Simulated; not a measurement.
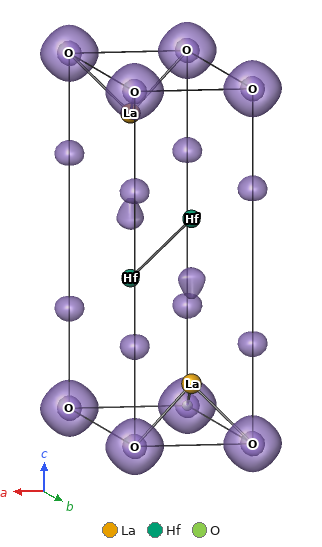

Figure 1: La₂Hf₂O. Isosurface of the ELF at 0.7 (purple), seen at an oblique angle. Core shells and regions of very low density are left out. Sticks mark near contacts.

Space group P-3m1; a structure generated by program, which may or may not match a known phase.

The calculation used DFT PBE, scalar-relativistic, plane waves, PAW.

```
La Hf O
1.0
     3.49018    0.00000    0.00000
    -1.74509    3.02259    0.00000
     0.00000    0.00000   11.38468
La Hf O
2 2 1
Cartesian
  0.0000 2.0151 1.5426
  1.7451 1.0075 9.8421
  0.0000 2.0151 6.8337
  1.7451 1.0075 4.5510
  0.0000 0.0000 0.0000
```

Q: Where are the electrons localised?

A: The surface consists of one region wrapped around O (its valence shell) and four pockets between the atoms, centred on no nucleus (multi-centre or interstitial), counted in one cell of 5 atoms. Regions shared between cells count once.

Values along some short contacts:
La–O (2.54 Å): the ELF is about 0.15 at the midpoint: no shared electron pair shows on this line. Hf–Hf (3.04 Å): the ELF is about 0.20 at the midpoint (no localised pair shows between them).

Time and hardware: the PBE cell relaxation behind this (5 atoms in its input) took 86 s of wall time on one thread of Intel Xeon at 2.6 GHz (Ice Lake), with a peak memory of 0.67 GiB. Launch command: `dft run input.yaml --threads 1 --pin off --max-ram 2560MiB --backend cpu --events-out ev --progress --plain --runs-dir out`. The host was shared, and the program was a development build.
